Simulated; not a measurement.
# CH5AlBF: nudged elastic band

System: CH5AlBF.
Method: RKS LDA/def2-SVP.

It belongs to a series of runs on one base structure; here: band between the two ends. Figures and captions count atoms from 1; the log counts them from 0 in places.

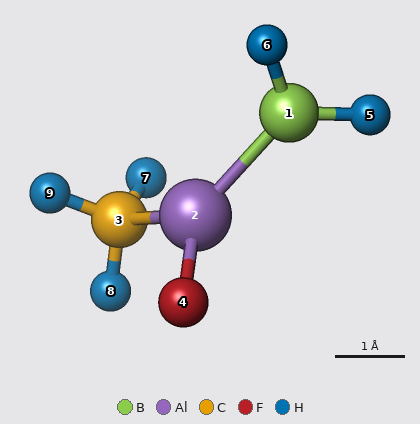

*The starting structure (ball-and-stick view, seen at a tilt; atoms are numbered from 1 in the order of the input). Sticks mark near contacts.*

### Results in brief

| quantity | value |
| --- | --- |
| outcome | converged |
| highest image above the start | 0.107 eV |
| highest image above the end | 0.106 eV |
| hardware | 1 thread of Intel Xeon (Sapphire Rapids), 16 GiB of memory available, shared host |
| wall time | 3.1 min |
| peak memory | 0.13 GiB |

### Notes

Whether the highest image is a saddle point, and of what order, was not checked.

### Input
```yaml
crystal:
  periodic: [false, false, false]
  atoms:
    - { symbol: B, position_ang: [-0.961655, 1.576467, -0.884513] }
    - { symbol: Al, position_ang: [0.250599, -0.115864, -0.575136] }
    - { symbol: C, position_ang: [0.513089, -1.105113, 1.069207] }
    - { symbol: F, position_ang: [1.120528, -0.653767, -1.90132] }
    - { symbol: H, position_ang: [-2.129499, 1.503891, -1.24377] }
    - { symbol: H, position_ang: [-0.567871, 2.720573, -0.698] }
    - { symbol: H, position_ang: [-0.319649, -0.989372, 1.7957] }
    - { symbol: H, position_ang: [0.654315, -2.188825, 0.864172] }
    - { symbol: H, position_ang: [1.440134, -0.748001, 1.57367] }
basis:
  gaussian: { orbitals: def2-SVP }
hamiltonian:
  xc: lda
neb:
  order_check: false
  images: 7
  f_tol: 0.03
  max_iterations: 60
  final_atoms:
    - { symbol: B, position_ang: [-0.93738966, 1.58896098, -0.87469978] }
    - { symbol: Al, position_ang: [0.22522515, -0.14214455, -0.58931836] }
    - { symbol: C, position_ang: [0.5214887, -1.10015792, 1.06753965] }
    - { symbol: F, position_ang: [1.00319287, -0.74366113, -1.94503942] }
    - { symbol: H, position_ang: [-0.48865517, 2.72052286, -0.74132924] }
    - { symbol: H, position_ang: [-2.12641202, 1.55507292, -1.1631325] }
    - { symbol: H, position_ang: [-0.35480935, -1.06801117, 1.75059171] }
    - { symbol: H, position_ang: [0.78062471, -2.16428122, 0.87714611] }
    - { symbol: H, position_ang: [1.37672577, -0.64631176, 1.61825184] }
  initial_path:
    images:
      - { positions_ang: [[-0.961655, 1.576467, -0.884513], [0.250599, -0.115864, -0.575136], [0.513089, -1.105113, 1.069207], [1.120528, -0.653767, -1.90132], [-2.129499, 1.503891, -1.24377], [-0.567871, 2.720573, -0.698], [-0.319649, -0.989372, 1.7957], [0.654315, -2.188825, 0.864172], [1.440134, -0.748001, 1.57367]] }
      - { positions_ang: [[-0.94898097, 1.59674519, -0.88903323], [0.22560564, -0.11140254, -0.57516571], [0.5201774, -1.10770428, 1.07627384], [1.04173734, -0.69195651, -1.90928855], [-2.11399658, 1.54281267, -1.21320354], [-0.52910227, 2.72092222, -0.74489809], [-0.32827202, -1.11114828, 1.7503273], [0.7771287, -2.1416845, 0.8639429], [1.35569376, -0.69659497, 1.64105507]] }
      - { positions_ang: [[-0.93630695, 1.61702338, -0.89355346], [0.20061229, -0.10694107, -0.57519542], [0.5272658, -1.11029557, 1.08334068], [0.96294668, -0.73014601, -1.9172571], [-2.09849417, 1.58173434, -1.18263708], [-0.49033353, 2.72127145, -0.79179617], [-0.33689505, -1.23292457, 1.7049546], [0.8999424, -2.094544, 0.8637138], [1.27125351, -0.64518895, 1.70844014]] }
      - { positions_ang: [[-0.92363292, 1.63730158, -0.89807369], [0.17561893, -0.10247961, -0.57522513], [0.53435421, -1.11288685, 1.09040753], [0.88415602, -0.76833552, -1.92522565], [-2.08299175, 1.62065601, -1.15207061], [-0.4515648, 2.72162067, -0.83869426], [-0.34551807, -1.35470085, 1.65958191], [1.02275611, -2.04740351, 0.86348471], [1.18681327, -0.59378292, 1.77582521]] }
      - { positions_ang: [[-0.91095889, 1.65757977, -0.90259392], [0.15062557, -0.09801815, -0.57525485], [0.54144261, -1.11547813, 1.09747437], [0.80536537, -0.80652502, -1.9331942], [-2.06748934, 1.65957768, -1.12150415], [-0.41279606, 2.7219699, -0.88559234], [-0.35414109, -1.47647713, 1.61420921], [1.14556981, -2.00026301, 0.86325561], [1.10237303, -0.5423769, 1.84321028]] }
      - { positions_ang: [[-0.91756658, 1.64042507, -0.89562038], [0.16927547, -0.10904975, -0.57877072], [0.53645413, -1.11164808, 1.08999069], [0.85482224, -0.79080905, -1.9361555], [-1.6727808, 1.92481398, -1.02646043], [-0.84120005, 2.43024565, -0.95497738], [-0.35430816, -1.37436064, 1.64830483], [1.05433353, -2.04126756, 0.86672823], [1.17096122, -0.56836061, 1.78697067]] }
      - { positions_ang: [[-0.92417428, 1.62327037, -0.88864685], [0.18792536, -0.12008135, -0.5822866], [0.53146566, -1.10781803, 1.08250701], [0.90427912, -0.77509307, -1.93911681], [-1.27807226, 2.19005027, -0.9314167], [-1.26960404, 2.13852141, -1.02436242], [-0.35447522, -1.27224415, 1.68240046], [0.96309726, -2.08227212, 0.87020086], [1.2395494, -0.59434433, 1.73073106]] }
      - { positions_ang: [[-0.93078197, 1.60611567, -0.88167331], [0.20657526, -0.13111295, -0.58580248], [0.52647718, -1.10398797, 1.07502333], [0.95373599, -0.7593771, -1.94207811], [-0.88336371, 2.45528657, -0.83637297], [-1.69800803, 1.84679716, -1.09374746], [-0.35464229, -1.17012766, 1.71649608], [0.87186098, -2.12327667, 0.87367348], [1.30813759, -0.62032805, 1.67449145]] }
      - { positions_ang: [[-0.93738966, 1.58896098, -0.87469978], [0.22522515, -0.14214455, -0.58931836], [0.5214887, -1.10015792, 1.06753965], [1.00319287, -0.74366113, -1.94503942], [-0.48865517, 2.72052286, -0.74132924], [-2.12641202, 1.55507292, -1.1631325], [-0.35480935, -1.06801117, 1.75059171], [0.78062471, -2.16428122, 0.87714611], [1.37672577, -0.64631176, 1.61825184]] }
```

Launch command:
```bash
dft run input.yaml --threads 1 --pin off --max-ram 2048MiB --backend cpu --events-out ev --progress --plain --runs-dir out
```

### What the program printed
```
Engine: dft, x86_64-unknown-linux-gnu
Functional definition: SPW92
  exchange = slater_x
  correlation = pw_c
943 factors; their error is unknown
mean field evaluation 1: about -11028.0607 eV, gradient 6.7e1 eV
mean field evaluation 2: about -11005.1477 eV, gradient 1.1e2 eV
mean field evaluation 4: about -11038.6563 eV, gradient 8.9e0 eV
mean field evaluation 8: about -11038.8396 eV, gradient 1.1e-1 eV
mean field evaluation 16: about -11038.7972 eV, gradient 7.2e-5 eV
mean field -11038.79720080 eV, -405.6683147639 hartree, gradient 1.7e-5 eV, S^2 0.000000; 0 other end points of the search recorded, 0 dependent functions left out
the calculation of the forces begins
reference -11038.79723851 eV, -405.6683161498 hartree; 19, 19 occupied and 66, 66 virtual orbitals, 943 factors
943 factors; their error is unknown
mean field evaluation 32: about -11038.7960 eV, gradient 1.5e-3 eV
mean field -11038.79600592 eV, -405.6682708530 hartree, gradient 6.8e-5 eV, S^2 0.000000; 0 other end points of the search recorded, 0 dependent functions left out
[... from here on the field's lines of each further geometry are left out, up to the last ...]
NEB iter   1: max|band force component| = 1.029e3 eV/Å  barrier→ = 119.5164 eV  barrier← = 119.5152 eV  Δτ_max = 0.1984 Å  (286 SCF iters)
NEB iter   2: max|band force component| = 6.362e1 eV/Å  barrier→ = 18.0323 eV  barrier← = 18.0311 eV  Δτ_max = 0.2000 Å  (212 SCF iters)
NEB iter   3: max|band force component| = 5.304e1 eV/Å  barrier→ = 14.1701 eV  barrier← = 14.1689 eV  Δτ_max = 0.1992 Å  (216 SCF iters)
NEB iter   4: max|band force component| = 2.543e1 eV/Å  barrier→ = 10.7316 eV  barrier← = 10.7304 eV  Δτ_max = 0.2000 Å  (211 SCF iters)
NEB iter   5: max|band force component| = 9.794e0 eV/Å  barrier→ = 8.4769 eV  barrier← = 8.4757 eV  Δτ_max = 0.1950 Å  (208 SCF iters)
NEB iter   6: max|band force component| = 1.752e1 eV/Å  barrier→ = 9.5346 eV  barrier← = 9.5334 eV  Δτ_max = 0.0999 Å  (206 SCF iters)
NEB iter   7: max|band force component| = 1.507e1 eV/Å  barrier→ = 8.1624 eV  barrier← = 8.1612 eV  Δτ_max = 0.1000 Å  (195 SCF iters)
NEB iter   8: max|band force component| = 6.448e0 eV/Å  barrier→ = 5.3266 eV  barrier← = 5.3254 eV  Δτ_max = 0.1978 Å  (197 SCF iters)
NEB iter   9: max|band force component| = 4.754e0 eV/Å  barrier→ = 4.1733 eV  barrier← = 4.1721 eV  Δτ_max = 0.1897 Å  (206 SCF iters)
NEB iter  10: max|band force component| = 3.127e0 eV/Å  barrier→ = 3.0813 eV  barrier← = 3.0801 eV  Δτ_max = 0.1980 Å  (204 SCF iters)
NEB iter  11: max|band force component| = 4.755e0 eV/Å  barrier→ = 2.6622 eV  barrier← = 2.6610 eV  Δτ_max = 0.0986 Å  (196 SCF iters)
NEB iter  12: max|band force component| = 2.898e0 eV/Å  barrier→ = 1.9555 eV  barrier← = 1.9543 eV  Δτ_max = 0.0995 Å  (188 SCF iters)
NEB iter  13: max|band force component| = 1.779e0 eV/Å  barrier→ = 1.4087 eV  barrier← = 1.4075 eV  Δτ_max = 0.1016 Å  (191 SCF iters)
NEB iter  14: max|band force component| = 1.802e0 eV/Å  barrier→ = 0.9144 eV  barrier← = 0.9132 eV  Δτ_max = 0.2000 Å  (190 SCF iters)
NEB iter  15: max|band force component| = 1.489e0 eV/Å  barrier→ = 0.3887 eV  barrier← = 0.3875 eV  Δτ_max = 0.2000 Å  (191 SCF iters)
NEB iter  16: max|band force component| = 1.380e0 eV/Å  barrier→ = 0.1056 eV  barrier← = 0.1044 eV  Δτ_max = 0.1978 Å  (187 SCF iters)
NEB iter  17: max|band force component| = 1.915e0 eV/Å  barrier→ = 0.2518 eV  barrier← = 0.2506 eV  Δτ_max = 0.1002 Å  (187 SCF iters)
NEB iter  18: max|band force component| = 3.215e-1 eV/Å  barrier→ = 0.1078 eV  barrier← = 0.1066 eV  CI = image 4  Δτ_max = 0.1984 Å  (190 SCF iters)
NEB iter  19: max|band force component| = 1.770e-1 eV/Å  barrier→ = 0.1071 eV  barrier← = 0.1059 eV  CI = image 4  Δτ_max = 0.0893 Å  (184 SCF iters)
NEB iter  20: max|band force component| = 1.576e-1 eV/Å  barrier→ = 0.1070 eV  barrier← = 0.1058 eV  CI = image 4  Δτ_max = 0.0926 Å  (183 SCF iters)
NEB iter  21: max|band force component| = 1.899e-1 eV/Å  barrier→ = 0.1070 eV  barrier← = 0.1058 eV  CI = image 4  Δτ_max = 0.0464 Å  (182 SCF iters)
NEB iter  22: max|band force component| = 1.609e-1 eV/Å  barrier→ = 0.1070 eV  barrier← = 0.1058 eV  CI = image 4  Δτ_max = 0.0464 Å  (181 SCF iters)
NEB iter  23: max|band force component| = 9.876e-2 eV/Å  barrier→ = 0.1070 eV  barrier← = 0.1058 eV  CI = image 4  Δτ_max = 0.0464 Å  (182 SCF iters)
NEB iter  24: max|band force component| = 1.168e-1 eV/Å  barrier→ = 0.1070 eV  barrier← = 0.1058 eV  CI = image 4  Δτ_max = 0.0232 Å  (183 SCF iters)
NEB iter  25: max|band force component| = 5.958e-2 eV/Å  barrier→ = 0.1070 eV  barrier← = 0.1058 eV  CI = image 4  Δτ_max = 0.0463 Å  (182 SCF iters)
NEB iter  26: max|band force component| = 3.726e-2 eV/Å  barrier→ = 0.1070 eV  barrier← = 0.1058 eV  CI = image 4  Δτ_max = 0.0463 Å  (181 SCF iters)
NEB iter  27: max|band force component| = 4.474e-2 eV/Å  barrier→ = 0.1070 eV  barrier← = 0.1058 eV  CI = image 4  Δτ_max = 0.0232 Å  (162 SCF iters)
the calculation of the forces begins
reference -11038.79392394 eV, -405.6681943414 hartree; 19, 19 occupied and 66, 66 virtual orbitals, 943 factors
943 factors; their error is unknown
mean field evaluation 1632: about -11038.6902 eV, gradient 1.1e-1 eV
mean field -11038.69022849 eV, -405.6643836041 hartree, gradient 2.4e-5 eV, S^2 0.000000; 1 other end points of the search recorded, 0 dependent functions left out
the calculation of the forces begins
reference -11038.69026667 eV, -405.6643850070 hartree; 19, 19 occupied and 66, 66 virtual orbitals, 943 factors
NEB iter  28: max|band force component| = 2.816e-2 eV/Å  barrier→ = 0.1070 eV  barrier← = 0.1058 eV  CI = image 4  Δτ_max = 0.0000 Å  (352 SCF iters)
```

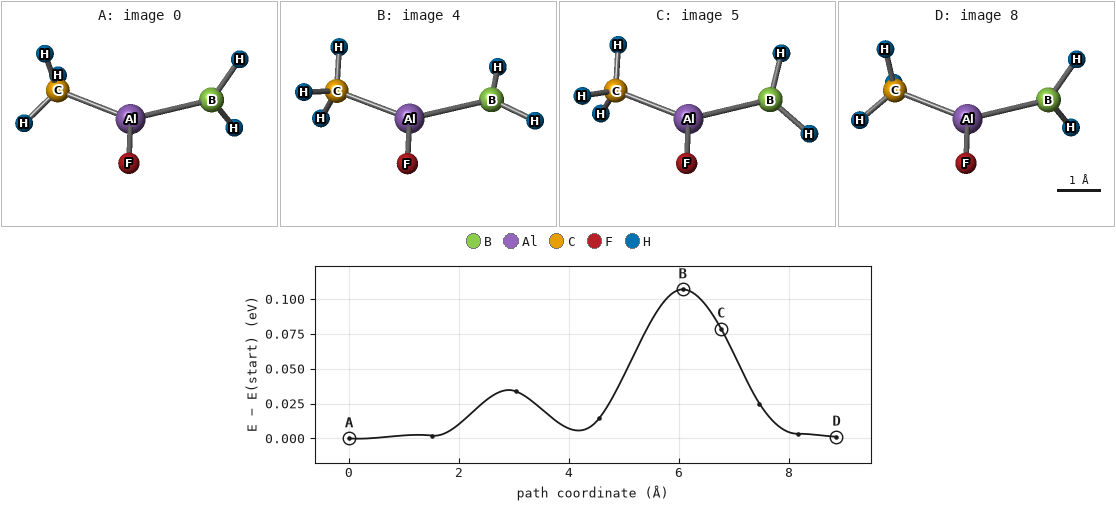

*Images of the last band (counted from 0; ball-and-stick, seen at a tilt) above the energy along the path; the line is a cubic interpolation that uses the forces.*

The highest image is number 4, 0.107 eV above the start and 0.106 eV above the end (the climbing image); the end lies 0.001 eV above the start. The path is 8.86 Å long. The band converged in 28 iterations.

```
Total energy: -11038.69026667 eV, -405.6643850070 hartree
Atom 0 at    -0.857948     1.671375    -0.858636 Å, force     0.000077    -0.000441     0.000124 eV/Å
Atom 1 at     0.258985    -0.124443    -0.576340 Å, force     0.000074     0.000238    -0.000169 eV/Å
Atom 2 at     0.476706    -1.140436     1.055799 Å, force     0.000385    -0.000576     0.000546 eV/Å
Atom 3 at     1.019756    -0.756902    -1.926260 Å, force    -0.000049     0.000170     0.000213 eV/Å
Atom 4 at    -1.439083     2.223115     0.065954 Å, force    -0.000167    -0.000013     0.000412 eV/Å
Atom 5 at    -0.963205     2.219115    -1.945441 Å, force     0.000074     0.000148    -0.000576 eV/Å
Atom 6 at    -0.380414    -1.842382     1.176558 Å, force    -0.000237     0.000319     0.000013 eV/Å
Atom 7 at     1.400999    -1.756391     1.049132 Å, force    -0.000125     0.000016    -0.000272 eV/Å
Atom 8 at     0.484196    -0.493062     1.959242 Å, force    -0.000032     0.000138    -0.000290 eV/Å
Dipole moment:    -0.155709     0.100907     0.322559 e Å
this run last wrote the band of iteration 28 to [file]
```

### The last band as extended XYZ (Å, eV, eV/Å)
```
9
Properties=species:S:1:pos:R:3:forces:R:3 image=0 energy=-11038.79720
B    -0.9617    1.5765   -0.8845   -0.0007   0.0034  -0.0070
Al    0.2506   -0.1159   -0.5751    0.0013   0.0065   0.0113
C     0.5131   -1.1051    1.0692    0.0026  -0.0024   0.0130
F     1.1205   -0.6538   -1.9013    0.0023  -0.0019  -0.0048
H    -2.1295    1.5039   -1.2438    0.0012   0.0004   0.0022
H    -0.5679    2.7206   -0.6980   -0.0025  -0.0066   0.0007
H    -0.3196   -0.9894    1.7957    0.0078  -0.0013  -0.0073
H     0.6543   -2.1888    0.8642   -0.0029   0.0080   0.0010
H     1.4401   -0.7480    1.5737   -0.0091  -0.0060  -0.0091
9
Properties=species:S:1:pos:R:3:forces:R:3 image=1 energy=-11038.79519
B    -0.8528    1.6434   -0.8603   -0.0007  -0.0006  -0.0011
Al    0.1670   -0.1792   -0.5975   -0.0015   0.0026   0.0058
C     0.5420   -1.0919    1.0696   -0.0006  -0.0009  -0.0012
F     0.6856   -0.9394   -1.9967   -0.0008  -0.0034  -0.0044
H    -2.0700    1.7138   -0.9678    0.0011   0.0012  -0.0012
H    -0.2862    2.7276   -0.8964    0.0009  -0.0001   0.0014
H    -0.3675   -1.6314    1.4188    0.0023  -0.0015  -0.0003
H     1.3479   -1.8467    0.9448    0.0010   0.0029   0.0005
H     0.8341   -0.3961    1.8856   -0.0018  -0.0002   0.0005
9
Properties=species:S:1:pos:R:3:forces:R:3 image=2 energy=-11038.76336
B    -0.7697    1.6966   -0.8617    0.0041   0.0011  -0.0045
Al   -0.0604   -0.2740   -0.5820    0.0046   0.0006  -0.0019
C     0.5659   -1.0743    1.0656   -0.0036  -0.0045   0.0016
F     0.0522   -1.2404   -1.9454    0.0212   0.0130   0.0036
H    -1.8566    1.9636   -1.3560   -0.0017   0.0001   0.0542
H    -0.1141    2.6697   -0.5084   -0.0063  -0.0026  -0.0549
H     0.1518   -2.0924    1.2295   -0.0112  -0.0011  -0.0125
H     1.6719   -1.1895    0.9919    0.0025  -0.0053   0.0080
H     0.3589   -0.4593    1.9666   -0.0096  -0.0014   0.0063
9
Properties=species:S:1:pos:R:3:forces:R:3 image=3 energy=-11038.78283
B    -0.8268    1.6716   -0.8492   -0.0031  -0.0004   0.0007
Al    0.1702   -0.1677   -0.5930   -0.0003  -0.0017  -0.0003
C     0.5329   -1.1012    1.0640    0.0031  -0.0001  -0.0009
F     0.6514   -0.9530   -1.9919   -0.0198  -0.0101  -0.0028
H    -2.0123    1.8209   -0.5843   -0.0181  -0.0129  -0.0282
H    -0.2757    2.6867   -1.2504    0.0253   0.0151   0.0283
H    -0.2844   -1.8399    1.2332    0.0061   0.0005   0.0053
H     1.4824   -1.6763    1.0148    0.0038   0.0067  -0.0022
H     0.5622   -0.4411    1.9567    0.0028   0.0030   0.0001
9
Properties=species:S:1:pos:R:3:forces:R:3 image=4 energy=-11038.69023
B    -0.8579    1.6714   -0.8586    0.0001  -0.0004   0.0001
Al    0.2590   -0.1244   -0.5763    0.0001   0.0002  -0.0002
C     0.4767   -1.1404    1.0558    0.0004  -0.0006   0.0005
F     1.0198   -0.7569   -1.9263    0.0000   0.0002   0.0002
H    -1.4391    2.2231    0.0660   -0.0002   0.0000   0.0004
H    -0.9632    2.2191   -1.9454    0.0001   0.0001  -0.0006
H    -0.3804   -1.8424    1.1766   -0.0002   0.0003   0.0000
H     1.4010   -1.7564    1.0491   -0.0001   0.0000  -0.0003
H     0.4842   -0.4931    1.9592    0.0000   0.0001  -0.0003
9
Properties=species:S:1:pos:R:3:forces:R:3 image=5 energy=-11038.71839
B    -0.8777    1.6487   -0.8637   -0.0069   0.0092  -0.0057
Al    0.1802   -0.1742   -0.5939    0.0064   0.0012   0.0021
C     0.5276   -1.1082    1.0660   -0.0005   0.0008   0.0004
F     0.8097   -0.8812   -1.9744    0.0243   0.0150   0.0013
H    -0.8749    2.5364   -0.0211    0.0369   0.0139  -0.0157
H    -1.5417    1.8901   -1.8612   -0.0367  -0.0262   0.0202
H    -0.3614   -1.6891    1.3998   -0.0095  -0.0033  -0.0012
H     1.3697   -1.8255    0.9620   -0.0070  -0.0057  -0.0013
H     0.7685   -0.3971    1.8866   -0.0070  -0.0050  -0.0001
9
Properties=species:S:1:pos:R:3:forces:R:3 image=6 energy=-11038.77223
B    -0.8811    1.6377   -0.8517   -0.0046  -0.0039  -0.0034
Al    0.0818   -0.2236   -0.5988    0.0001   0.0135  -0.0218
C     0.5984   -1.0720    1.0626    0.0026  -0.0120   0.0286
F     0.4644   -1.0471   -2.0060    0.0214   0.0113   0.0015
H    -0.3766    2.6964   -0.5015    0.0230   0.0074  -0.0323
H    -1.9944    1.7536   -1.3445   -0.0236  -0.0109   0.0367
H    -0.2779   -1.5085    1.5923   -0.0055   0.0056  -0.0063
H     1.3234   -1.8954    0.8862   -0.0046   0.0001  -0.0033
H     1.0620   -0.3411    1.7615   -0.0088  -0.0111   0.0003
9
Properties=species:S:1:pos:R:3:forces:R:3 image=7 energy=-11038.79389
B    -0.8876    1.6165   -0.8671    0.0003   0.0015  -0.0013
Al    0.2068   -0.1611   -0.5955   -0.0017  -0.0004   0.0023
C     0.5217   -1.1040    1.0677    0.0016   0.0030  -0.0004
F     0.8779   -0.8269   -1.9779    0.0000  -0.0008  -0.0005
H    -0.3795    2.7282   -0.8021   -0.0005  -0.0004   0.0011
H    -2.0923    1.6317   -1.0829    0.0005  -0.0004  -0.0010
H    -0.4345   -1.3950    1.5564    0.0000  -0.0006   0.0001
H     1.1201   -2.0256    0.9052   -0.0001  -0.0005  -0.0004
H     1.0674   -0.4639    1.7962    0.0000  -0.0015   0.0001
9
Properties=species:S:1:pos:R:3:forces:R:3 image=8 energy=-11038.79601
B    -0.9374    1.5890   -0.8747    0.0077   0.0122  -0.0043
Al    0.2252   -0.1421   -0.5893   -0.0071   0.0014  -0.0001
C     0.5215   -1.1002    1.0675   -0.0029  -0.0113   0.0124
F     1.0032   -0.7437   -1.9450    0.0020   0.0021   0.0009
H    -0.4887    2.7205   -0.7413   -0.0075  -0.0109  -0.0004
H    -2.1264    1.5551   -1.1631    0.0016  -0.0002   0.0001
H    -0.3548   -1.0680    1.7506    0.0079   0.0020  -0.0038
H     0.7806   -2.1643    0.8771   -0.0003   0.0104   0.0008
H     1.3767   -0.6463    1.6183   -0.0013  -0.0059  -0.0057
```
